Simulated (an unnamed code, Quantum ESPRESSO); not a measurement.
# Al(111), 3 layers, 2×2 cell, Se on a fcc site: simulated STM images, part 3 of 4

What would a tunnelling microscope show on Al(111), 3 layers, 2×2 cell, Se on a fcc site at either bias?

Quantum ESPRESSO 7.5; plane-wave DFT, PBE, GBRV ultrasoft pseudopotentials; geometry and cross-check by the unnamed code with PAW datasets.

So far. Step 2 (Geometry from the unnamed code): The relaxation lowers the energy by 17 meV an atom. Held were the atoms numbered 1, 2, 3 and 4; the forces quoted are those on the free ones. Step 4 (Potential by pp.x): The vacuum slopes by 33 meV/Å, alike on both sides: the field of the images of an uncorrected polar slab, so these levels are no clean work functions.

## 5. Non-self-consistent run on a denser mesh

An energy window needs more k-points and empty bands than the ground state, and tightly converged tails in the vacuum.

Contents of nscf.in:

```
&control
  prefix = 'nscf'
  outdir = './out'
  pseudo_dir = './pseudo'
  calculation = 'nscf'
/
&system
  ibrav = 0
  nat = 13
  ntyp = 2
  ecutwfc = 40
  ecutrho = 200
  occupations = 'smearing'
  smearing = 'gaussian'
  degauss = 0.01
  nbnd = 34
/
&electrons
  conv_thr = 1e-09
  mixing_beta = 0.4
  electron_maxstep = 120
  mixing_mode = 'local-TF'
  diago_full_acc = .true.
/
ATOMIC_SPECIES
  Al  26.9815  al_pbe_v1.uspp.F.UPF
  Se  78.9710  se_pbe_v1.uspp.F.UPF
CELL_PARAMETERS angstrom
  5.72756492758477 0.00000000000000 0.00000000000000
  2.86378246379238 4.96021672911319 0.00000000000000
  0.00000000000000 0.00000000000000 21.67653718040000
ATOMIC_POSITIONS crystal
  Al  0.166666666667 0.166666666667 0.345996223400
  Al  0.166666666667 0.666666666667 0.345996223400
  Al  0.666666666667 0.166666666667 0.345996223400
  Al  0.666666666667 0.666666666667 0.345996223400
  Al  0.332591937106 0.332591937106 0.454950334372
  Al  0.332591937106 0.834816125789 0.454950334372
  Al  0.834816125789 0.332591937106 0.454950334372
  Al  0.833333333333 0.833333333333 0.450437341385
  Al  -0.008934810923 -0.008934810923 0.561268227084
  Al  -0.008934810923 0.517869621847 0.561268227084
  Al  0.517869621847 -0.008934810923 0.561268227084
  Al  0.500000000000 0.500000000000 0.555532485306
  Se  0.166666666667 0.166666666667 0.643336230970
K_POINTS automatic
  12 12 1 0 0 0
```

Command:

```bash
$ cp -r out/scf.save out/nscf.save
$ cp out/scf.xml out/nscf.xml
$ OMP_NUM_THREADS=1 mpirun -n 4 pw.x -nk 1 -in nscf.in > nscf.out
```

Numbers of over 12 decimals in the logs are rounded to 6 here.

The log of the run:

```text
[banner, memory and clock lines left out]
Program PWSCF v.7.5 starts
[citation notice left out]

[...]
Message from routine setup:
[...]
bravais-lattice index     =            0
     lattice parameter (alat)  =      10.8235  a.u.
     unit-cell volume          =    4155.8243 (a.u.)^3
     number of atoms/cell      =           13
     number of atomic types    =            2
     number of electrons       =        42.00
     number of Kohn-Sham states=           34
     kinetic-energy cutoff     =      40.0000  Ry
     charge density cutoff     =     200.0000  Ry
     Exchange-correlation= SLA  PW   PBE  PBE
                           (   1   4   3   4   0   0   0)

[...]
PseudoPot. # 1 for Al read from file:
     ./pseudo/al_pbe_v1.uspp.F.UPF
     Pseudo is Ultrasoft + core correction, Zval =  3.0
     Generated by new atomic code, or converted to UPF format
     Using radial grid of  893 points,  3 beta functions with:
                l(1) =   0
                l(2) =   1
                l(3) =   2
     Q(r) pseudized with  8 coefficients,  rinner =    0.900   0.900   0.900
                                                       0.900   0.900

     PseudoPot. # 2 for Se read from file:
     ./pseudo/se_pbe_v1.uspp.F.UPF
     Pseudo is Ultrasoft + core correction, Zval =  6.0
     Generated by new atomic code, or converted to UPF format
     Using radial grid of  877 points,  6 beta functions with:
                l(1) =   0
                l(2) =   0
                l(3) =   1
                l(4) =   1
                l(5) =   2
                l(6) =   2
     Q(r) pseudized with  8 coefficients,  rinner =    1.300   1.300   1.300
                                                       1.300   1.300

     atomic species   valence    mass     pseudopotential
     Al                3.00    26.98150     Al( 1.00)
     Se                6.00    78.97100     Se( 1.00)

      6 Sym. Ops. (no inversion) found ( 4 have fractional translation)

[...]
number of k points=    19  Gaussian smearing, width (Ry)=  0.0100
[...]
Dense  grid:   198719 G-vectors     FFT dimensions: (  50,  50, 192)

     Smooth grid:   142041 G-vectors     FFT dimensions: (  48,  48, 180)

     The potential is recalculated from file :
     ./out/nscf.save/charge-density

     negative rho (up, down):  6.892E-04 0.000E+00
     Starting wfcs are   52 randomized atomic wfcs

     Band Structure Calculation
     Davidson diagonalization with overlap
     c_bands:  1 eigenvalues not converged
     c_bands:  1 eigenvalues not converged

     ethr =  2.38E-12,  avg # of iterations = 95.2

     End of band structure calculation

          k = 0.0000 0.0000 0.0000 ( 17687 PWs)   bands (ev):

   -13.4130 -10.3393  -8.5881  -5.9338  -4.7803  -4.7803  -4.7343  -4.6171
    -4.5576  -4.5576  -3.8080  -3.8080  -3.7289  -3.1243  -2.8785  -2.8785
    -2.7055  -2.1777  -2.1777  -1.3079  -0.2809  -0.2809  -0.2074   0.6716
     0.8531   0.8531   1.4559   2.5782   2.5782   2.6812   3.4837   3.8206
     3.9028   3.9028

          k = 0.0000 0.0962 0.0000 ( 17695 PWs)   bands (ev):

   -13.4093 -10.2998  -8.5525  -5.9132  -5.5290  -5.0878  -5.0734  -4.3576
    -4.2864  -4.2215  -3.8086  -3.7802  -3.6359  -3.2112  -2.8206  -2.7455
    -2.4675  -2.0902  -2.0824  -1.1405  -0.7352  -0.2842   0.2803   0.6173
     0.8861   0.9401   1.7340   2.0335   2.5788   3.2143   3.5171   3.6248
     3.9449   4.1625

[...]
the Fermi energy is     0.1948 ev
     (compare with:     0.1706 eV, computed in scf)

[...]
```

This step gave:

- Fermi energy: 0.1948 eV

Routines nest. By routine:

```tsv
routine	calls
PWSCF	1
electrons	1
c_bands	1
cegterg	98
h_psi	1926
vloc_psi	1926
fftw	78412
h_psi:calbec	1926
calbec	1926
add_vuspsi	1926
s_psi	1926
cdiaghg	1828
g_psi	1809
init_run	1
```

## 6. Image for the window -0.5 to 0 eV

plot_num = 10 sums |ψ|² between emin and emax. In the Tersoff-Hamann picture the current is taken as proportional to this sum, best at low bias; filled states show at negative sample bias.

Contents of ildos0.in:

```
&inputpp
  prefix = 'nscf'
  outdir = './out'
  filplot = 'ildos0.dat'
  plot_num = 10
  emin = -0.3052
  emax = 0.1948
/
```

Command:

```bash
$ OMP_NUM_THREADS=1 mpirun -n 4 pp.x -in ildos0.in > ildos0.out
```

The log of the run:

```text
[banner, memory and clock lines left out]
Program POST-PROC v.7.5 starts

          URL

     ./out/nscf.save/

     IMPORTANT: XC functional enforced from input :
     Exchange-correlation= PBE
                           (   1   4   3   4   0   0   0)
     Any further DFT definition will be discarded
     Please, verify this is what you really want

     negative rho (up, down):  6.892E-04 0.000E+00

     Calling punch_plot, plot_num =  10
     Writing data to file  ildos0.dat
     Message from routine chdens:
     namelist plot not found or invalid, exiting
```

Read from the output:

```
corrugation, -0.5 to 0 eV, current set at 2.5 Å                                   : 1.466 Å
decay constant κ of the states from -0.5 to 0 eV (the density falls as exp(−2κz)) : 1.157 Å⁻¹
```

Window -0.5 to 0 eV. Planar mean of the window's density against height over the top atom:

```tsv
height over the top atom (Å)	planar mean of the window's density (e/Å³)
1.50	4.4e-4
1.70	2.8e-4
1.90	1.8e-4
2.10	1.1e-4
2.30	7.1e-5
2.50	4.5e-5
2.70	2.8e-5
2.90	1.8e-5
3.10	1.1e-5
3.30	6.9e-6
3.50	4.4e-6
3.70	2.8e-6
3.90	1.8e-6
4.10	1.2e-6
4.30	6.9e-7
4.50	3.7e-7
4.70	2.0e-7
4.90	1.5e-7
```

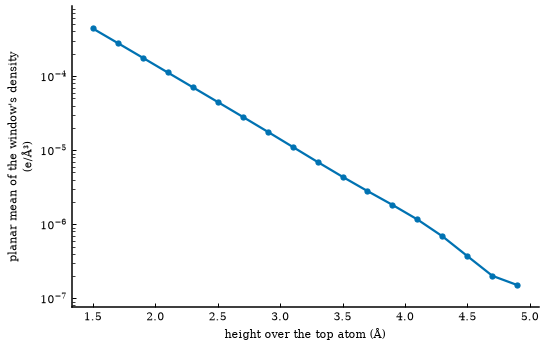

Planar mean of the window's density, plotted against height over the top atom.

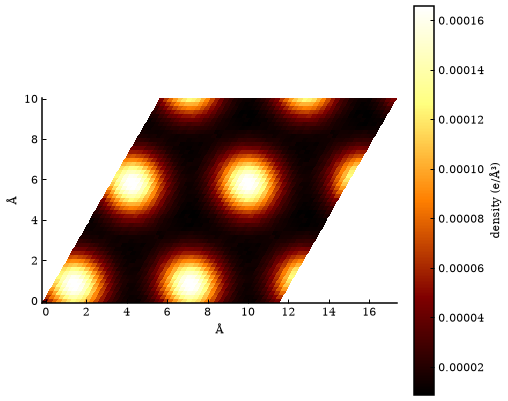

Density over a1 and a2. Window -0.5 to 0 eV about the Fermi level; constant height, 2.5 Å over the top atom. The cell is repeated, with its origin at the lower left corner.

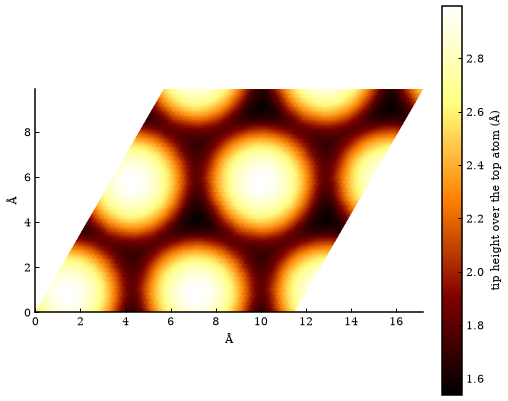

Tip height over the top atom over a1 and a2. Window -0.5 to 0 eV about the Fermi level; constant current, set by the mean density at 2.5 Å. The cell is repeated, with its origin at the lower left corner.

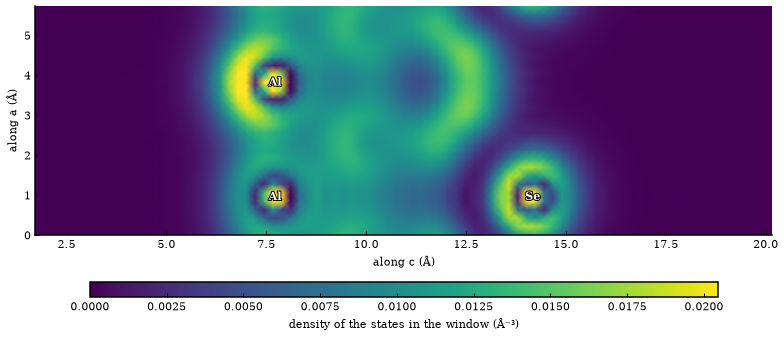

Density of the states in the window in the ca plane at fractional y = 0.167, with atoms of Al and Se within 0.2 Å of it. The far vacuum is left out of the map.

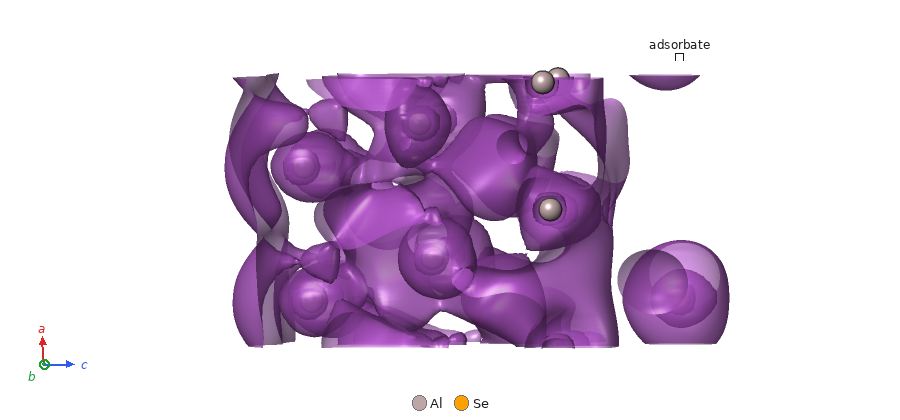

Surface of density of the states in the window = 0.0099 Å⁻³, which holds about 70 % of the integral of its size. Bonds to atoms that aren't drawn are left out.

Shared out to the nearest atoms, the density of the states in the window (by size) has 94 % on Al; its largest share on one atom is 10 % (Al2), and it takes 10 of the 13 atoms to pass 80 %.

## 7. Image for the window 0 to 0.5 eV

Contents of ildos1.in:

```
&inputpp
  prefix = 'nscf'
  outdir = './out'
  filplot = 'ildos1.dat'
  plot_num = 10
  emin = 0.1948
  emax = 0.6948
/
```

Command:

```bash
$ OMP_NUM_THREADS=1 mpirun -n 4 pp.x -in ildos1.in > ildos1.out
```

Read from the output:

```
corrugation, 0 to 0.5 eV, current set at 3.5 Å                                   : 1.424 Å
decay constant κ of the states from 0 to 0.5 eV (the density falls as exp(−2κz)) : 1.106 Å⁻¹
```

Window 0 to 0.5 eV. Table of planar mean of the window's density by height over the top atom:

```tsv
height over the top atom (Å)	planar mean of the window's density (e/Å³)
1.50	5.6e-4
1.70	3.7e-4
1.90	2.4e-4
2.10	1.5e-4
2.30	9.9e-5
2.50	6.4e-5
2.70	4.1e-5
2.90	2.7e-5
3.10	1.7e-5
3.30	1.1e-5
3.50	7.0e-6
3.70	4.5e-6
3.90	3.0e-6
4.10	1.9e-6
4.30	1.2e-6
4.50	7.2e-7
4.70	4.3e-7
4.90	3.0e-7
```

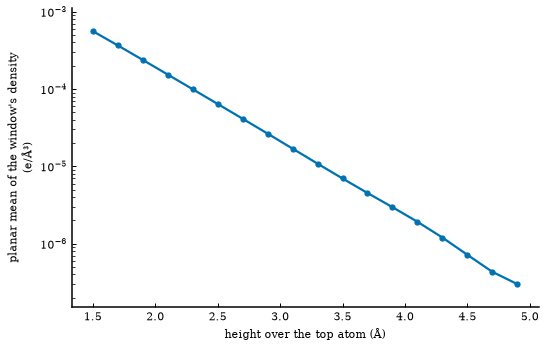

Planar mean of the window's density, plotted against height over the top atom.

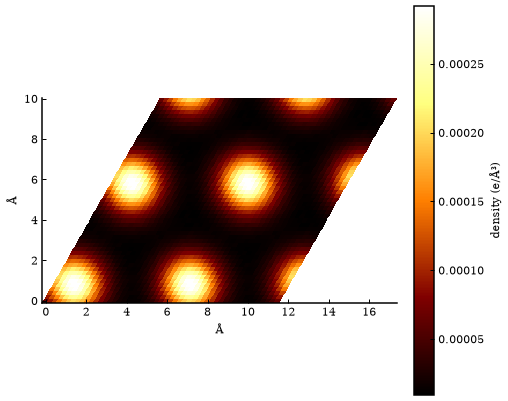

Density over a1 and a2. Window 0 to 0.5 eV about the Fermi level; constant height, 2.5 Å over the top atom. The cell is repeated, with its origin at the lower left corner.

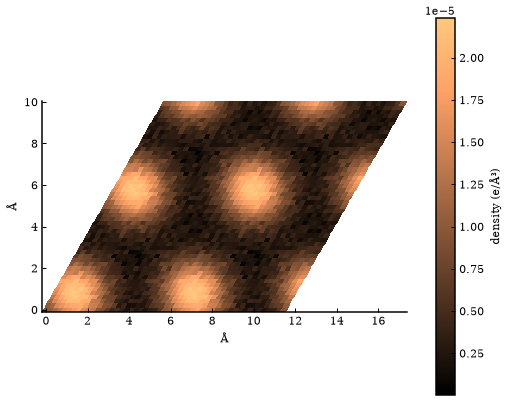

Density over a1 and a2. Window 0 to 0.5 eV about the Fermi level; constant height, 3.5 Å over the top atom. The cell is repeated, with its origin at the lower left corner.

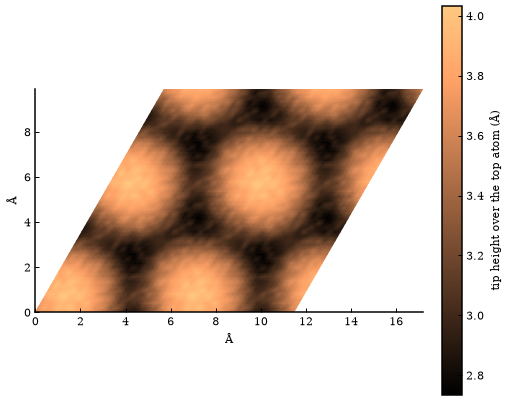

Tip height over the top atom over a1 and a2. Window 0 to 0.5 eV about the Fermi level; constant current, set by the mean density at 3.5 Å. The cell is repeated, with its origin at the lower left corner.

## 8. States from -1.5 to 0 eV

Contents of ildos2.in:

```
&inputpp
  prefix = 'nscf'
  outdir = './out'
  filplot = 'ildos2.dat'
  plot_num = 10
  emin = -1.3052
  emax = 0.1948
/
```

Command:

```bash
$ OMP_NUM_THREADS=1 mpirun -n 4 pp.x -in ildos2.in > ildos2.out
```

Numbers from this step:

```
decay constant κ of the states from -1.5 to 0 eV (the density falls as exp(−2κz)) : 1.211 Å⁻¹
```

Window -1.5 to 0 eV. The planar mean of the window's density by height over the top atom:

```tsv
height over the top atom (Å)	planar mean of the window's density (e/Å³)
1.50	0.00146
1.70	9.1e-4
1.90	5.7e-4
2.10	3.5e-4
2.30	2.2e-4
2.50	1.4e-4
2.70	8.4e-5
2.90	5.2e-5
3.10	3.2e-5
3.30	1.9e-5
3.50	1.2e-5
3.70	7.5e-6
3.90	4.7e-6
4.10	3.0e-6
4.30	1.7e-6
4.50	9.2e-7
4.70	4.8e-7
4.90	3.4e-7
```

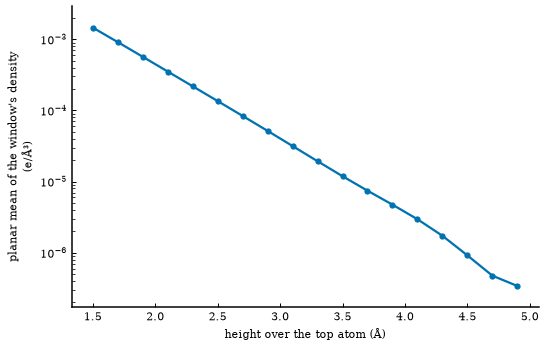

Planar mean of the window's density, plotted against height over the top atom.

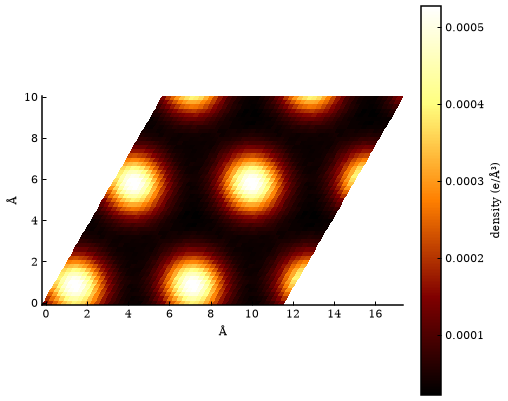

Density over a1 and a2. Window -1.5 to 0 eV about the Fermi level; constant height, 2.5 Å over the top atom. The cell is repeated, with its origin at the lower left corner.

## 9. The same in the unnamed code

As a check, the same structure is run in the unnamed code.

Level of this step: plane-wave DFT, PBE, unnamed-code PAW (unnamed code).

Contents of input.yaml:

```yaml
crystal:
  lattice:
    - [5.7275649276, 0.0, 0.0]
    - [2.8637824638, 4.9602167291, 0.0]
    - [0.0, 0.0, 21.6765371804]
  atoms:
    - { symbol: Al, position: [0.1666666667, 0.1666666667, 0.3459962234] }
    - { symbol: Al, position: [0.1666666667, 0.6666666667, 0.3459962234] }
    - { symbol: Al, position: [0.6666666667, 0.1666666667, 0.3459962234] }
    - { symbol: Al, position: [0.6666666667, 0.6666666667, 0.3459962234] }
    - { symbol: Al, position: [0.3325919371, 0.3325919371, 0.4549503344] }
    - { symbol: Al, position: [0.3325919371, 0.8348161258, 0.4549503344] }
    - { symbol: Al, position: [0.8348161258, 0.3325919371, 0.4549503344] }
    - { symbol: Al, position: [0.8333333333, 0.8333333333, 0.4504373414] }
    - { symbol: Al, position: [-0.0089348109, -0.0089348109, 0.5612682271] }
    - { symbol: Al, position: [-0.0089348109, 0.5178696218, 0.5612682271] }
    - { symbol: Al, position: [0.5178696218, -0.0089348109, 0.5612682271] }
    - { symbol: Al, position: [0.5, 0.5, 0.5555324853] }
    - { symbol: Se, position: [0.1666666667, 0.1666666667, 0.643336231] }
kpoints:
  mp_grid: { grid: [12, 12, 1] }
hamiltonian:
  xc: pbe
scf:
  occupations: { method: fermi_dirac, width: 0.05 }
  convergence: { dr2_threshold: 1.0e-08 }
output:
  band_densities:
    - { e_range: [-0.5, 0.0] }
    - { e_range: [0.0, 0.5] }
    - { e_range: [-1.5, 0.0] }
  write_potential: true
  write_density: true
  volumetric_format: npy
```

Command:

```bash
$ dft run input.yaml --threads 4 --pin off --max-ram 8192MiB --backend cpu --events-out ev --progress --plain --runs-dir out
```

The log of the run:

```text
[...]
Crystal: 13 atoms, lattice volume = 615.830 Å³
Basis set: ecut = 420 eV, 12061 PW (Γ)
Bands: 39, of which v1, the nominal top of the filled ones, is band 26 counted from 1 (25 counted from 0)
Symmetry: 6 space group operations
[...]
k-points: 19 of 144 (time reversal used)
[...]
SCF iter   1: F=—  HF=-11917.994207 eV  |F-HF|=—  |Δ(HF+E_count)|=         —  Δρ=1.69e-3  dr2=2.39e-1  ethr=1.77e-3  ⟨swp⟩=12.1  Hψ=4479  notcnv=0  defer=27
[...]
SCF iter   8: F=-11917.980098 eV  HF=-11917.980098 eV  |F-HF|=2.13e-10  |Δ(HF+E_count)|=   1.83e-8  Δρ=2.63e-7  dr2=9.04e-10  ethr=1.92e-11  ⟨swp⟩=21.3  Hψ=3007  notcnv=0
SCF 1 converged in 8 iterations: F = -11917.980098 eV  dr2 = 9.04e-10
[...]
SCF converged after 8 iterations
Free energy (F): -11917.980098 eV
[...]
Internal energy: -11917.939300 eV  (E = F + TS)
E sigma→0 (E₀):  -11917.959699 eV
Entropy (-TS):   -0.040798 eV (-3.138 meV/atom)
Fermi energy:    0.298202 eV
[...]
--- Band table (eV; the first three rows and the last of 19) ---
  k-point 0: bands = [... 22 lower, -2.0738, -2.0738, -1.2094, -0.1718, -0.1718, -0.0987, 0.7700, 0.9489, ... 9 higher]
  k-point 1: bands = [... 22 lower, -1.9834, -1.9706, -1.0364, -0.6331, -0.1768, 0.3843, 0.7167, 0.9852, ... 9 higher]
  k-point 2: bands = [... 22 lower, -1.6904, -1.5374, -1.0734, -0.3030, -0.1816, 0.2287, 0.9877, 1.2884, ... 9 higher]
  k-point 18: bands = [... 22 lower, -0.7181, -0.6902, -0.2118, -0.1988, 1.1539, 2.0219, 2.0430, 2.0787, ... 9 higher]
--- Band densities, each state counted as filled ---
  window                                       electrons  max residual (eV)  cut levels
  e_range: [-0.5, 0]                            2.402778             1.9e-5           0
  e_range: [0, 0.5]                             2.555556             1.3e-4           0
  e_range: [-1.5, 0]                            7.486111             1.9e-5           0
```

Run time: 15 s. Hardware: 4 threads; peak memory 1.2 GiB.

Numbers from this step:

```
free energy                                                                       : -11917.9801 eV
energy at zero smearing                                                           : -11917.9597 eV
smearing term TS                                                                  : 0.04080 eV
Fermi energy                                                                      : 0.2982 eV
corrugation, -0.5 to 0 eV, current set at 2.5 Å                                   : 1.422 Å
corrugation, -0.5 to 0 eV, current set at 3.5 Å                                   : 0.9482 Å
decay constant κ of the states from -0.5 to 0 eV (the density falls as exp(−2κz)) : 1.159 Å⁻¹
apparent barrier height (κ/0.512)², -0.5 to 0 eV                                  : 5.120 eV
corrugation, 0 to 0.5 eV, current set at 3.5 Å                                    : 1.216 Å
decay constant κ of the states from 0 to 0.5 eV (the density falls as exp(−2κz))  : 1.102 Å⁻¹
apparent barrier height (κ/0.512)², 0 to 0.5 eV                                   : 4.623 eV
corrugation, -1.5 to 0 eV, current set at 2.5 Å                                   : 1.483 Å
corrugation, -1.5 to 0 eV, current set at 3.5 Å                                   : 0.9896 Å
decay constant κ of the states from -1.5 to 0 eV (the density falls as exp(−2κz)) : 1.212 Å⁻¹
```

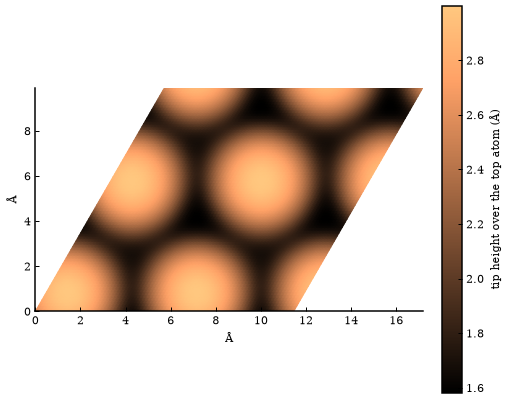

Tip height over the top atom over a1 and a2. Window -0.5 to 0 eV about the Fermi level; constant current, set by the mean density at 2.5 Å. The cell is repeated, with its origin at the lower left corner.

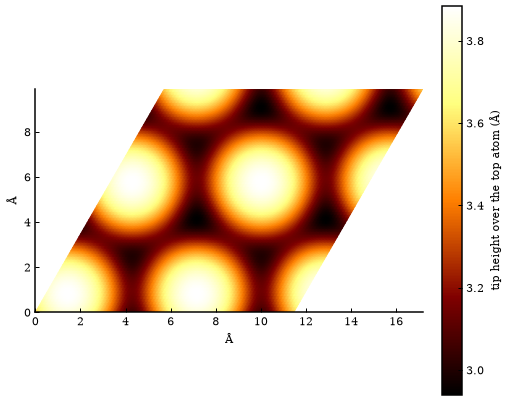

Tip height over the top atom over a1 and a2. Window -0.5 to 0 eV about the Fermi level; constant current, set by the mean density at 3.5 Å. The cell is repeated, with its origin at the lower left corner.

(Continued in part 4 of 4.)

[Logs are printed without paths, hosts, clocks, repeated set-up lines and the standing remarks that a program may print on its own settings, such as how far it seeks lower states.]

[Hosts, paths, dates, database ids (printed as entryN), source tags and the programs' standing remarks are cut or masked in the printed files.]

[Maps of the electrostatic potential energy from the unnamed code leave out the sawtooth potential of an applied field or a dipole correction, so their vacuum need not be flat; planar profiles and work functions include it.]
